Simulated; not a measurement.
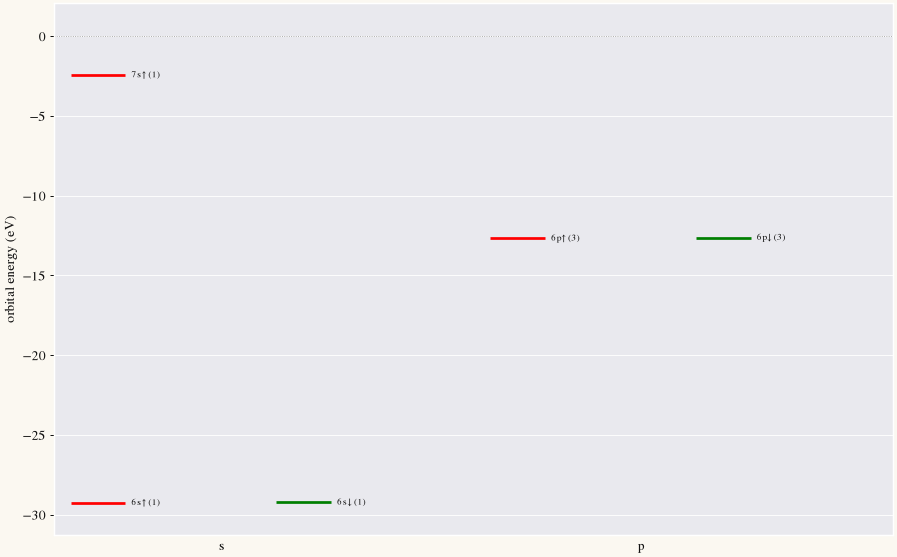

**Figure 1.** The outer levels are drawn by angular momentum (occupations in brackets, up spins at the left of each column and down spins at the right). The highest occupied level is 7s up at −2.43 eV. From the top down the occupied levels run 7s up (−2.43 eV), 6p down (−12.6 eV), 6p up (−12.7 eV), 6s down (−29.2 eV), 6s up (−29.3 eV). The largest exchange splitting (down less up) among the shells drawn in both spins is that of 6p, 0.0458 eV. The measured ionisation energy (NIST) is 4.07 eV; minus the highest level, 2.43 eV, lies 40 % below it, as is usual for a semilocal functional, whose potential decays too fast.

**Fr: atomic calculation**

A free Fr atom in the configuration [Rn] 7s1 (high spin). Computed at this level: scalar-relativistic Kohn-Sham, r2SCAN, spin-polarised, spherical densities, finite nucleus (the in-house radial solver).

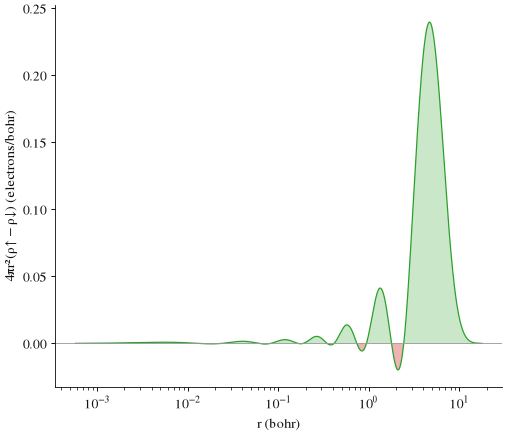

**Figure 2.** The radial spin density. The curve integrates to 1 unpaired electron, held by 7s (+1). Its largest value, 0.240 electrons/bohr, lies near r = 4.7 bohr. Regions of the opposite sign hold 0.0092 electrons in all, from the polarisation of filled shells.

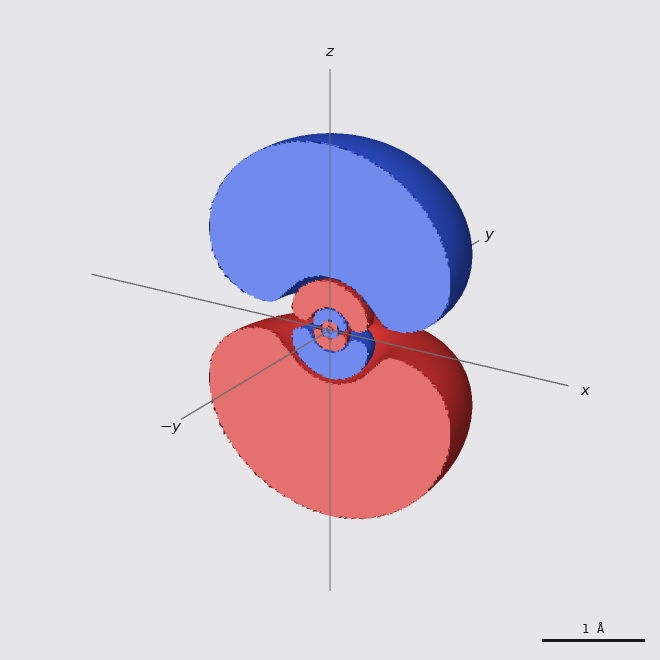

**Figure 3.** The 6p(z) orbital of down spin. The radial function comes from the spherical calculation and is multiplied by a real spherical harmonic; the overall sign is chosen so that the largest lobe of P(r) is positive; at the scalar-relativistic level it is the large component. The surface of constant |ψ| that holds about 90 % of the electron is drawn, blue where ψ is positive and red where it is negative, with the half in front of the xz plane cut away and the cut face painted. It has the nodal plane xy and 4 radial nodes, at r = 0.0641, 0.183, 0.427 and 1.01 bohr. The outermost maximum of P² lies at 1.94 bohr, ⟨r⟩ = 2.25 bohr, 90 % of the charge lies within 3.29 bohr, and the eigenvalue is −12.6 eV, with 3 electrons in the shell for this spin.

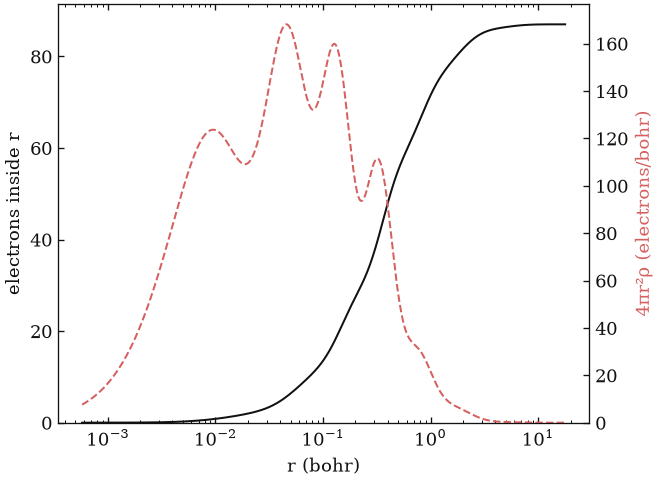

**Figure 4.** The number of electrons inside radius r (solid) and the radial density 4πr²ρ (dashed). The count levels off at 87 electrons. Half of them lie within 0.356 bohr, 90 % within 1.51 bohr and 99 % within 4.23 bohr. The radial density has minima at 0.0189, 0.0811 and 0.228 bohr, where the count stands at 1.9, 10.9 and 30.0; these part the shells that the density resolves.

These pictures come from the run below.

**The input**
```
Z 87
configuration [Rn] 7s1
relativity scalar-relativistic
functional r2scan,r2scan
spin polarised
nucleus finite rms 5.6951 fm
c 137.035999084
```

Energies in input and log are in hartree, lengths in bohr (the nuclear radius in fm).

**Log**
```
1s      1   1.0000       -3727.41864187
2s      1   1.0000        -683.14649313
2p      1   3.0000        -577.58449794
3s      1   1.0000        -169.00983805
3p      1   3.0000        -139.14081924
3d      1   5.0000        -110.86952086
4s      1   1.0000         -41.18473479
4p      1   3.0000         -31.36971245
4d      1   5.0000         -20.66577769
4f      1   7.0000          -9.06743766
5s      1   1.0000          -8.28554455
5p      1   3.0000          -5.39176336
5d      1   5.0000          -2.16571929
6s      1   1.0000          -1.07513859
6p      1   3.0000          -0.46594761
7s      1   1.0000          -0.08945960
1s      2   1.0000       -3727.41855083
2s      2   1.0000        -683.14644738
2p      2   3.0000        -577.58446333
3s      2   1.0000        -169.00976953
3p      2   3.0000        -139.14075283
3d      2   5.0000        -110.86945701
4s      2   1.0000         -41.18455912
4p      2   3.0000         -31.36951809
4d      2   5.0000         -20.66555800
4f      2   7.0000          -9.06722536
5s      2   1.0000          -8.28527074
5p      2   3.0000          -5.39138316
5d      2   5.0000          -2.16479890
6s      2   1.0000          -1.07424475
6p      2   3.0000          -0.46426552
7s      2   0.0000          -0.04676485
Etot -24251.315003928405
Ekin 27898.223439590758
Encl -60895.67554941993
Eh 9174.507064707337
Exc -428.36995880656906
err 7.696852814729587e-06
it 12
```

**Orbitals**

```tsv
orbital	occupation	energy (eV)	⟨r⟩ (bohr)	outer maximum (bohr)
1s up	1	−101428.2	0.01480	0.00895
1s down	1	−101428.2	0.01480	0.00895
2s up	1	−18589.4	0.06221	0.0525
2s down	1	−18589.4	0.06221	0.0525
2p up	3	−15716.9	0.05719	0.0443
2p down	3	−15716.9	0.05719	0.0443
3s up	1	−4599.0	0.1604	0.148
3s down	1	−4599.0	0.1604	0.148
3p up	3	−3786.2	0.1634	0.150
3p down	3	−3786.2	0.1634	0.150
3d up	5	−3016.9	0.1484	0.122
3d down	5	−3016.9	0.1484	0.122
4s up	1	−1120.7	0.3501	0.332
4s down	1	−1120.7	0.3501	0.332
4p up	3	−853.613	0.3747	0.352
4p down	3	−853.608	0.3747	0.352
4d up	5	−562.344	0.3912	0.356
4d down	5	−562.338	0.3912	0.356
4f up	7	−246.738	0.3973	0.315
4f down	7	−246.732	0.3973	0.315
5s up	1	−225.461	0.7520	0.705
5s down	1	−225.454	0.7520	0.705
5p up	3	−146.717	0.8485	0.783
5p down	3	−146.707	0.8484	0.783
5d up	5	−58.932	1.034	0.906
5d down	5	−58.907	1.034	0.906
6s up	1	−29.256	1.774	1.59
6s down	1	−29.232	1.776	1.59
6p up	3	−12.679	2.266	1.94
6p down	3	−12.633	2.245	1.94
7s up	1	−2.434	5.494	4.69
```

**Slater integrals of the outer shells (hartree)**

| integral | value |
| --- | --- |
| F0(7s,7s) | 0.1642 |
| F0(7s,6p) | 0.2045 |
| G1(7s,6p) | 0.0182 |
| F0(7s,6s) | 0.2086 |
| G0(7s,6s) | 0.0067 |
| F0(7s,5d) | 0.2147 |
| G2(7s,5d) | 0.0058 |
| F0(6p,6p) | 0.3985 |
| F2(6p,6p) | 0.2151 |
| F0(6p,6s) | 0.4412 |
| G1(6p,6s) | 0.2719 |
| F0(6p,5d) | 0.4930 |
| F2(6p,5d) | 0.1555 |
| G1(6p,5d) | 0.0503 |
| G3(6p,5d) | 0.0457 |
| F0(6s,6s) | 0.5072 |
| F0(6s,5d) | 0.6015 |
| G2(6s,5d) | 0.1092 |
| F0(5d,5d) | 0.8706 |
| F2(5d,5d) | 0.4601 |

**Key numbers**

| quantity | value |
| --- | --- |
| outcome | converged |
| total energy | −24251.3150 hartree |
| kinetic energy | 27898.2234 hartree |
| electron–nucleus energy | −60895.6755 hartree |
| Hartree energy | 9174.5071 hartree |
| exchange–correlation energy | −428.369959 hartree |
| radius at density 0.001 e/bohr³ | 4.92 bohr |
| SCF iterations | 12 |
| hardware | 1 CPU thread, shared host |

Run time: the run behind this took 0.37 s (wall time) on one thread (processor not recorded).
